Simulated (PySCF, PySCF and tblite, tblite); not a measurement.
# C5H9BO3: conformers and averaged spectra, part 3 of 4

PySCF and tblite. Atoms count from 0. Earlier steps stand in the parts before.

## Step 10: Boltzmann average: properties at PBE0/pcSseg-1

What the job is given:

```
{"job": {"study": "conf", "smiles": "CC[B@@H-]1OC=COC=[O+]1", "search": {"seed": 1921, "n_embed": 60, "ff_keep": 14, "window": 3.0, "nmax": 5, "temps": [180, 230, 298.15, 330, 400], "t_ref": 298.15, "order": 0.0005}, "level": {"nmr": {"xc": "PBE0", "basis": "pcSseg-1"}, "j": {"xc": "B3LYP", "basis": {"default": "6-31G*", "H": "pcJ-1", "B": "pcJ-1"}, "nuclei": ["H", "F", "P", "Si", "B"]}}, "kind": "conf"}, "charge": 0, "multiplicity": 1}
C      2.458477    -0.190370    -0.681005
C      1.221272     0.664589    -0.433249
B      0.366460     0.161771     0.882613
O     -0.146946    -1.188854     0.655400
C     -1.208157    -1.531054    -0.008105
C     -2.293244    -0.813943    -0.371790
O     -2.574675     0.518868    -0.138853
C     -1.832019     1.367669     0.489653
O     -0.715805     1.235372     1.027820
H      3.132989    -0.129509     0.168698
H      2.989050     0.145990    -1.571111
H      2.178135    -1.232123    -0.816380
H      0.576154     0.627270    -1.316894
H      1.521858     1.703927    -0.296337
H      0.966472     0.170245     1.901356
H     -1.231000    -2.583943    -0.284254
H     -3.106177    -1.267730    -0.911048
H     -2.311604     2.348145     0.540624
```

Output:

```text
conformer  sym    E(xTB)   E(DFT)   G(298.15 K)  weight  dipole/D
    1     C1      0.000    0.000    0.023   0.3719    3.712
    2     C1      0.812    0.525    0.278   0.2418    3.916
    3     C1      0.858    0.273    0.000   0.3863    4.020

mean shielding (ppm) by class
class atoms           180 K      230 K   298.15 K      330 K      400 K
  0 C  0            177.188    176.817    176.526    176.436    176.298
  1 C  1            163.113    162.646    162.274    162.158    161.978
  2 B  2             97.911     97.836     97.776     97.757     97.727
  3 O  3            120.642    120.542    120.435    120.395    120.325
  4 C  4             37.997     38.022     38.038     38.043     38.049
  5 C  5             66.241     66.217     66.201     66.196     66.189
  6 O  6             67.018     66.853     66.713     66.668     66.594
  7 C  7             18.487     18.451     18.425     18.417     18.405
  8 O  8            -16.841    -17.162    -17.407    -17.481    -17.593
  9 H  9,10,11       30.994      30.96     30.934     30.925     30.913
 10 H  12             31.51     31.501     31.486      31.48     31.469
 11 H  13            31.016     31.077     31.131      31.15     31.181
 12 H  14            28.088     28.097     28.104     28.107      28.11
 13 H  15             24.72     24.725     24.729      24.73     24.732
 14 H  16            25.674     25.672      25.67      25.67     25.669
 15 H  17            23.578     23.584     23.588     23.589     23.591
```

The search (ETKDG, UFF, GFN2-xTB) embedded 60 structures, kept 5 distinct ones after the force field and 3 after xTB; 3 were carried on (window 3.0 kcal/mol at the search's own energies). Energies: PBE0/pcSseg-1 with D3(BJ).

The conformers at 298 K:

| no. | group | mirror pair | ΔE xTB | ΔE DFT | ΔG | weight (%) | μ (D) | C0–C1–B2–O3 (°) | A, B, C (GHz) |
| --- | --- | --- | --- | --- | --- | --- | --- | --- | --- |
| 1 | C1 | no | 0.00 | 0.00 | 0.02 | 37.2 | 3.71 | 60 | 2.27, 1.59, 1.38 |
| 2 | C1 | no | 0.81 | 0.53 | 0.28 | 24.2 | 3.92 | -176 | 2.67, 1.35, 1.07 |
| 3 | C1 | no | 0.86 | 0.27 | 0.00 | 38.6 | 4.02 | -64 | 2.75, 1.31, 1.06 |

Energies in kcal/mol. ΔG holds xTB vibrations and rotation, symmetry numbers and mirror pairs.

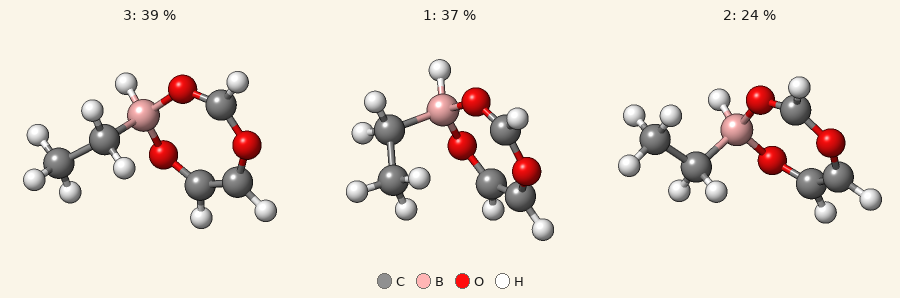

Conformers, most populated first.

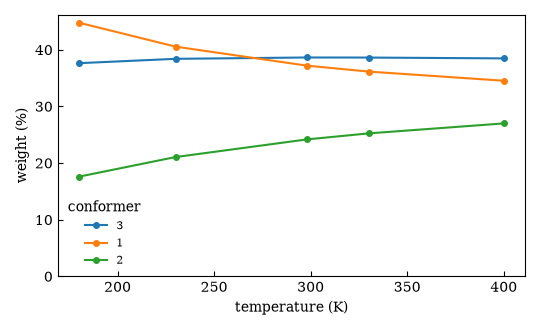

Weights against temperature.

Other ways of weighting, at the same temperature:

| scheme | 3 | 1 | 2 | mean μ (D) |
| --- | --- | --- | --- | --- |
| DFT free energy | 39 | 37 | 24 | 3.88 |
| DFT energy, symmetry counted | 31 | 49 | 20 | 3.85 |
| DFT energy alone | 31 | 49 | 20 | 3.85 |
| xTB energy, symmetry counted | 16 | 67 | 17 | 3.79 |
| xTB free energy | 22 | 56 | 22 | 3.82 |
| lowest conformer only | 100 | 0 | 0 | 4.02 |
| equal weights | 33 | 33 | 33 | 3.88 |
| conformers found from three starts alone | 62 | 0 | 38 | 3.98 |

Shifts against references run at the same level (¹H TMS 31.72, ¹³C TMS 186.9, ¹¹B BF3·OEt2 100.1, ¹⁷O H2O 336.1 ppm of shielding), by class of atoms, at 298 K:

| atoms | environment | no. 3 | no. 1 | no. 2 | average |
| --- | --- | --- | --- | --- | --- |
| C7 | ester carbonyl carbon | 169.1 | 167.8 | 168.6 | 168.5 |
| C4 | alkene carbon bearing oxygen | 148.2 | 149.5 | 149.0 | 148.9 |
| C5 | alkene carbon bearing oxygen | 121.2 | 120.3 | 120.7 | 120.7 |
| C1 | sp3 CH2 bonded to B | 28.5 | 17.8 | 29.0 | 24.7 |
| C0 | methyl carbon | 14.2 | 4.6 | 13.2 | 10.4 |
| H17 | hydrogen on an ester carbonyl carbon | 8.01 | 8.25 | 8.13 | 8.13 |
| H15 | hydrogen on an alkene carbon bearing oxygen | 6.97 | 7.05 | 6.93 | 6.99 |
| H16 | hydrogen on an alkene carbon bearing oxygen | 6.09 | 6.00 | 6.05 | 6.05 |
| H14 | hydrogen on a boron bonded to C, 2 O, in a 7-membered ring | 3.53 | 3.75 | 3.54 | 3.61 |
| H9, H10, H11 | hydrogen on a methyl carbon | 1.11 | 0.27 | 1.05 | 0.78 |
| H13 | hydrogen on an sp3 CH2 bonded to B | 1.03 | 1.00 | -0.75 | 0.59 |
| H12 | hydrogen on an sp3 CH2 bonded to B | -0.72 | 0.61 | 1.17 | 0.23 |
| B2 | boron bonded to C, 2 O, H, in a 7-membered ring | 2.8 | 1.3 | 3.1 | 2.3 |
| O8 | donor oxygen of a Lewis adduct | 357.7 | 348.0 | 355.1 | 353.5 |
| O6 | ester alkoxy oxygen | 269.4 | 267.6 | 272.0 | 269.4 |
| O3 | oxygen bonded to C, B, in a 7-membered ring | 212.5 | 216.2 | 219.9 | 215.6 |

Couplings (Hz, B3LYP/6-31G*+pcJ-1; one pair named for each class), from conformers that hold 100 % of the weight:

| pair | bonds | no. 3 | no. 1 | no. 2 | average |
| --- | --- | --- | --- | --- | --- |
| B2–H14 | 1 | 134.4 | 131.7 | 134.5 | 133.4 |
| H12–H13 | 2 | -12.9 | -14.0 | -13.3 | -13.4 |
| H9–H10 | 2 | -13.3 | -13.4 | -13.3 | -13.3 |
| B2–H12 | 2 | -6.3 | -4.0 | -3.8 | -4.8 |
| B2–H13 | 2 | -4.2 | -3.6 | -6.3 | -4.5 |
| H9–H12 | 3 | 7.5 | 8.0 | 8.0 | 7.8 |
| H9–H13 | 3 | 8.0 | 7.5 | 7.6 | 7.7 |
| B2–H15 | 3 | 6.7 | 6.9 | 6.7 | 6.7 |
| B2–H9 | 3 | 5.4 | 4.3 | 5.4 | 5.0 |
| H15–H16 | 3 | 4.6 | 4.6 | 4.5 | 4.6 |
| B2–H17 | 3 | 3.8 | 4.2 | 3.9 | 4.0 |
| H12–H14 | 3 | 4.9 | 2.9 | 2.4 | 3.5 |
| H13–H14 | 3 | 2.3 | 3.5 | 4.9 | 3.4 |
| H14–H17 | 4 | -2.1 | -2.7 | -2.1 | -2.3 |
| H14–H15 | 4 | -0.9 | -1.0 | -0.9 | -0.9 |
| H9–H14 | 4 | -0.2 | -1.0 | -0.2 | -0.5 |

Effective distances for nuclear Overhauser effects, ⟨r⁻⁶⟩^(−1/6) over all pairs of two classes (Å): H12···H13 1.76; H15···H16 2.38; H9···H12 2.60; H9···H13 2.60; H13···H14 2.79; H12···H14 2.84; H9···H14 3.33; H16···H17 3.98.

## Step 11: Shieldings, conformer 1: wB97X/6-31G*

What the job is given:

```
{"job": {"xc": "wB97X", "basis": "6-31G*", "kind": "nmr", "pop": false}, "charge": 0, "multiplicity": 1}
C     -1.541965     0.073784     0.972539
C     -1.696018    -0.105853    -0.533067
B     -0.263395    -0.195253    -1.348479
O      0.524870    -1.329449    -0.869392
C      1.382729    -1.359594     0.103740
C      2.009622    -0.364562     0.768034
O      1.889377     1.001359     0.604068
C      1.135309     1.611247    -0.249681
O      0.369585     1.170201    -1.129536
H     -0.994298    -0.761518     1.407430
H     -2.516123     0.127149     1.456454
H     -1.007419     0.996455     1.205564
H     -2.281377     0.718686    -0.939308
H     -2.246868    -1.025025    -0.729038
H     -0.395243    -0.302165    -2.520804
H      1.661066    -2.368009     0.405515
H      2.716855    -0.576382     1.550496
H      1.244533     2.695248    -0.166195
```

Output:

```text
coarse grid: 15360 points
cycle   1  E = -446.2338828832  dE =  2.118e+00  |g| = 9.547e-01  |ddm| = 3.932e+00
cycle   2  E = -446.2000341235  dE =  3.385e-02  |g| = 1.133e+00  |ddm| = 1.532e+00
cycle   3  E = -446.4377232610  dE = -2.377e-01  |g| = 1.090e-01  |ddm| = 8.640e-01
cycle   4  E = -446.4394873253  dE = -1.764e-03  |g| = 7.417e-02  |ddm| = 1.266e-01
cycle   5  E = -446.4405766134  dE = -1.089e-03  |g| = 1.402e-02  |ddm| = 6.062e-02
cycle   6  E = -446.4406240661  dE = -4.745e-05  |g| = 5.171e-03  |ddm| = 1.737e-02
cycle   7  E = -446.4406319378  dE = -7.872e-06  |g| = 2.149e-03  |ddm| = 6.982e-03
final grid: 149224 points
cycle   8  E = -446.3532631751  dE = -1.149e-04  |g| = 6.994e-03  |ddm| = 2.925e-02
cycle   9  E = -446.3532663504  dE = -3.175e-06  |g| = 6.572e-03  |ddm| = 9.149e-03
cycle  10  E = -446.3532740466  dE = -7.696e-06  |g| = 8.961e-04  |ddm| = 4.088e-03
cycle  11  E = -446.3532742294  dE = -1.828e-07  |g| = 5.125e-04  |ddm| = 1.226e-03
cycle  12  E = -446.3532742936  dE = -6.415e-08  |g| = 1.549e-04  |ddm| = 5.534e-04
cycle  13  E = -446.3532743017  dE = -8.144e-09  |g| = 5.490e-05  |ddm| = 2.118e-04
cycle  14  E = -446.3532743041  dE = -2.347e-09  |g| = 2.014e-05  |ddm| = 1.502e-04
cycle  15  E = -446.3532743044  dE = -3.299e-10  |g| = 9.074e-06  |ddm| = 6.232e-05
converged SCF energy = -446.3532743044

GIAO shielding tensors (ppm)
atom      isotropic    diamagn.    paramagn.     s11        s22        s33       span
  0 C      192.314     250.297     -57.983    186.811    189.106    201.026     14.215
  1 C      184.837     245.086     -60.249    180.166    183.972    190.373     10.208
  2 B      110.985     191.303     -80.318    100.246    114.923    117.786     17.540
  3 O      170.828     394.726    -223.898     46.952    138.164    327.368    280.416
  4 C       59.447     250.739    -191.293    -26.197     75.176    129.360    155.557
  5 C       89.051     254.625    -165.574     24.652    118.470    124.030     99.379
  6 O      110.059     395.646    -285.586    -49.618    109.244    270.552    320.171
  7 C       40.332     251.215    -210.883    -27.241     44.303    103.935    131.176
  8 O       32.296     396.455    -364.160   -124.902    -56.351    278.140    403.041
  9 H       31.986      33.611      -1.626     26.976     32.116     36.864      9.888
 10 H       31.502      31.147       0.355     26.167     29.139     39.199     13.032
 11 H       32.871      34.662      -1.791     28.213     33.516     36.884      8.672
 12 H       31.977      31.192       0.785     28.086     29.456     38.390     10.304
 13 H       31.668      30.941       0.727     27.888     29.209     37.908     10.021
 14 H       28.675      30.780      -2.105     25.791     27.961     32.272      6.480
 15 H       25.630      28.021      -2.392     22.280     25.960     28.648      6.368
 16 H       26.844      29.310      -2.467     23.279     27.303     29.949      6.670
 17 H       24.245      27.418      -3.173     19.875     24.653     28.208      8.333
```

Wall time 26 s (1 thread of Intel Xeon Platinum 8488C, shared host); peak memory 0.86 GiB.

In short: HOMO -8.54 eV, LUMO 0.81 eV; dipole 3.96 D.

## Step 12: Single-point energy, conformer 1: revPBE/6-311G**

The job, as its differences from that of step 11:

```diff
@@ -1,2 +1,2 @@
-{"job": {"xc": "wB97X", "basis": "6-31G*", "kind": "nmr", "pop": false}, "charge": 0, "multiplicity": 1}
+{"job": {"xc": "revPBE", "basis": "6-311G**", "kind": "sp"}, "charge": 0, "multiplicity": 1}
 C     -1.541965     0.073784     0.972539
```

Output:

```text
coarse grid: 15360 points
cycle   1  E = -446.1876656342  dE =  1.459e+00  |g| = 1.101e+00  |ddm| = 3.458e+00
cycle   2  E = -444.5737076285  dE =  1.614e+00  |g| = 2.785e+00  |ddm| = 3.333e+00
cycle   3  E = -446.3616157286  dE = -1.788e+00  |g| = 6.300e-01  |ddm| = 2.933e+00
cycle   4  E = -446.4366846853  dE = -7.507e-02  |g| = 2.662e-01  |ddm| = 6.707e-01
cycle   5  E = -446.4474944048  dE = -1.081e-02  |g| = 1.369e-01  |ddm| = 2.501e-01
cycle   6  E = -446.4517266494  dE = -4.232e-03  |g| = 3.414e-02  |ddm| = 1.162e-01
cycle   7  E = -446.4519366665  dE = -2.100e-04  |g| = 1.627e-02  |ddm| = 3.239e-02
cycle   8  E = -446.4519936787  dE = -5.701e-05  |g| = 5.353e-03  |ddm| = 1.466e-02
cycle   9  E = -446.4519984186  dE = -4.740e-06  |g| = 2.101e-03  |ddm| = 4.023e-03
final grid: 149224 points
cycle  10  E = -446.4532279893  dE = -8.886e-05  |g| = 2.524e-02  |ddm| = 5.781e-02
cycle  11  E = -446.4528748268  dE =  3.532e-04  |g| = 4.998e-02  |ddm| = 4.364e-02
cycle  12  E = -446.4533256422  dE = -4.508e-04  |g| = 8.253e-03  |ddm| = 3.357e-02
cycle  13  E = -446.4533399479  dE = -1.431e-05  |g| = 2.384e-03  |ddm| = 8.527e-03
cycle  14  E = -446.4533411892  dE = -1.241e-06  |g| = 8.300e-04  |ddm| = 2.654e-03
cycle  15  E = -446.4533413523  dE = -1.630e-07  |g| = 2.893e-04  |ddm| = 8.384e-04
cycle  16  E = -446.4533413682  dE = -1.594e-08  |g| = 1.085e-04  |ddm| = 2.440e-04
cycle  17  E = -446.4533413704  dE = -2.250e-09  |g| = 3.007e-05  |ddm| = 8.687e-05
cycle  18  E = -446.4533413707  dE = -2.143e-10  |g| = 6.077e-06  |ddm| = 2.680e-05
converged SCF energy = -446.4533413707
```

Wall time 41 s (1 thread of Intel Xeon Platinum 8488C, shared host); peak memory 0.62 GiB.

This run: HOMO -5.36 eV, LUMO -2.29 eV; dipole 3.30 D.

## Step 13: Shieldings, conformer 2: wB97X/6-31G*

What the job is given:

```
{"job": {"xc": "wB97X", "basis": "6-31G*", "kind": "nmr", "pop": false}, "charge": 0, "multiplicity": 1}
C     -2.452420     0.022881     0.679610
C     -1.214128    -0.731368     0.211016
B     -0.368994     0.039249    -0.975005
O      0.737228    -0.820889    -1.405119
C      1.892343    -0.966923    -0.831137
C      2.545699    -0.183355     0.053730
O      2.149223     1.016995     0.612547
C      1.039721     1.640982     0.395616
O      0.068951     1.353463    -0.329554
H     -3.132905     0.180127    -0.152768
H     -2.182026     0.996410     1.083044
H     -2.976038    -0.537798     1.453347
H     -1.513331    -1.708843    -0.168609
H     -0.553417    -0.908621     1.065726
H     -1.000758     0.342117    -1.927356
H      2.428655    -1.858954    -1.150147
H      3.522514    -0.448452     0.418775
H      1.000923     2.579295     0.954628
```

Output:

```text
coarse grid: 15360 points
cycle   1  E = -446.2335332756  dE =  2.098e+00  |g| = 9.551e-01  |ddm| = 3.923e+00
cycle   2  E = -446.2008607707  dE =  3.267e-02  |g| = 1.132e+00  |ddm| = 1.527e+00
cycle   3  E = -446.4371798864  dE = -2.363e-01  |g| = 1.100e-01  |ddm| = 8.605e-01
cycle   4  E = -446.4389899087  dE = -1.810e-03  |g| = 7.382e-02  |ddm| = 1.262e-01
cycle   5  E = -446.4400697078  dE = -1.080e-03  |g| = 1.436e-02  |ddm| = 6.065e-02
cycle   6  E = -446.4401189875  dE = -4.928e-05  |g| = 5.219e-03  |ddm| = 1.760e-02
cycle   7  E = -446.4401271341  dE = -8.147e-06  |g| = 2.150e-03  |ddm| = 7.114e-03
final grid: 149224 points
cycle   8  E = -446.3531430797  dE = -1.084e-04  |g| = 6.891e-03  |ddm| = 2.795e-02
cycle   9  E = -446.3531460519  dE = -2.972e-06  |g| = 6.561e-03  |ddm| = 9.297e-03
cycle  10  E = -446.3531537018  dE = -7.650e-06  |g| = 8.162e-04  |ddm| = 4.061e-03
cycle  11  E = -446.3531538684  dE = -1.666e-07  |g| = 5.140e-04  |ddm| = 1.285e-03
cycle  12  E = -446.3531539303  dE = -6.195e-08  |g| = 1.440e-04  |ddm| = 5.251e-04
cycle  13  E = -446.3531539378  dE = -7.473e-09  |g| = 5.379e-05  |ddm| = 2.090e-04
cycle  14  E = -446.3531539402  dE = -2.426e-09  |g| = 1.718e-05  |ddm| = 1.653e-04
cycle  15  E = -446.3531539405  dE = -2.590e-10  |g| = 7.207e-06  |ddm| = 5.135e-05
converged SCF energy = -446.3531539405

GIAO shielding tensors (ppm)
atom      isotropic    diamagn.    paramagn.     s11        s22        s33       span
  0 C      186.132     246.688     -60.556    179.276    182.837    196.283     17.006
  1 C      176.139     248.062     -71.924    169.158    174.993    184.265     15.106
  2 B      109.359     193.359     -84.000    101.605    109.577    116.894     15.289
  3 O      166.956     395.791    -228.835     43.083    126.118    331.667    288.585
  4 C       59.839     249.505    -189.666    -26.562     77.302    128.777    155.339
  5 C       88.620     253.277    -164.657     24.694    116.876    124.290     99.596
  6 O      107.157     395.347    -288.191    -54.949    105.274    271.144    326.093
  7 C       39.734     252.089    -212.355    -28.049     44.778    102.473    130.523
  8 O       26.276     397.889    -371.613   -148.415    -53.938    281.182    429.597
  9 H       31.302      30.248       1.054     27.301     29.203     37.402     10.101
 10 H       31.803      31.535       0.268     26.949     31.856     36.604      9.655
 11 H       31.419      30.000       1.419     26.760     29.160     38.338     11.578
 12 H       31.517      32.378      -0.861     26.365     31.556     36.632     10.267
 13 H       33.078      35.019      -1.941     28.848     33.958     36.429      7.582
 14 H       28.777      32.246      -3.469     26.043     28.628     31.659      5.617
 15 H       25.754      27.250      -1.495     22.307     26.234     28.722      6.415
 16 H       26.795      28.498      -1.703     23.362     27.269     29.755      6.393
 17 H       24.333      27.866      -3.533     19.865     25.041     28.094      8.228
```

Wall time 25 s (1 thread of Intel Xeon Platinum 8488C, shared host); peak memory 0.86 GiB.

In short: HOMO -8.59 eV, LUMO 0.77 eV; dipole 4.15 D.

## Step 14: Single-point energy, conformer 2: revPBE/6-311G**

The job, as its differences from that of step 13:

```diff
@@ -1,2 +1,2 @@
-{"job": {"xc": "wB97X", "basis": "6-31G*", "kind": "nmr", "pop": false}, "charge": 0, "multiplicity": 1}
+{"job": {"xc": "revPBE", "basis": "6-311G**", "kind": "sp"}, "charge": 0, "multiplicity": 1}
 C     -2.452420     0.022881     0.679610
```

Output:

```text
coarse grid: 15360 points
cycle   1  E = -446.1879629135  dE =  1.450e+00  |g| = 1.102e+00  |ddm| = 3.445e+00
cycle   2  E = -444.5538330698  dE =  1.634e+00  |g| = 2.792e+00  |ddm| = 3.398e+00
cycle   3  E = -446.3613699878  dE = -1.808e+00  |g| = 6.354e-01  |ddm| = 2.987e+00
cycle   4  E = -446.4380265054  dE = -7.666e-02  |g| = 2.640e-01  |ddm| = 6.710e-01
cycle   5  E = -446.4483603967  dE = -1.033e-02  |g| = 1.394e-01  |ddm| = 2.537e-01
cycle   6  E = -446.4527770066  dE = -4.417e-03  |g| = 3.340e-02  |ddm| = 1.176e-01
cycle   7  E = -446.4529815003  dE = -2.045e-04  |g| = 1.617e-02  |ddm| = 3.222e-02
cycle   8  E = -446.4530369062  dE = -5.541e-05  |g| = 5.827e-03  |ddm| = 1.483e-02
cycle   9  E = -446.4530426476  dE = -5.741e-06  |g| = 2.016e-03  |ddm| = 4.142e-03
final grid: 149224 points
cycle  10  E = -446.4543978072  dE = -7.999e-05  |g| = 2.510e-02  |ddm| = 4.902e-02
cycle  11  E = -446.4540598770  dE =  3.379e-04  |g| = 4.920e-02  |ddm| = 4.272e-02
cycle  12  E = -446.4544936839  dE = -4.338e-04  |g| = 8.232e-03  |ddm| = 3.287e-02
cycle  13  E = -446.4545083355  dE = -1.465e-05  |g| = 2.357e-03  |ddm| = 8.706e-03
cycle  14  E = -446.4545095331  dE = -1.198e-06  |g| = 8.025e-04  |ddm| = 2.533e-03
cycle  15  E = -446.4545096806  dE = -1.475e-07  |g| = 2.810e-04  |ddm| = 7.690e-04
cycle  16  E = -446.4545096962  dE = -1.557e-08  |g| = 9.501e-05  |ddm| = 2.282e-04
cycle  17  E = -446.4545096979  dE = -1.692e-09  |g| = 3.135e-05  |ddm| = 8.139e-05
cycle  18  E = -446.4545096981  dE = -2.259e-10  |g| = 5.050e-06  |ddm| = 2.527e-05
converged SCF energy = -446.4545096981
```

It took 39 s on 1 thread of Intel Xeon Platinum 8488C, shared host; peak memory 0.62 GiB.

This run: HOMO -5.39 eV, LUMO -2.37 eV; dipole 3.52 D.

(Continued in part 4 of 4.)
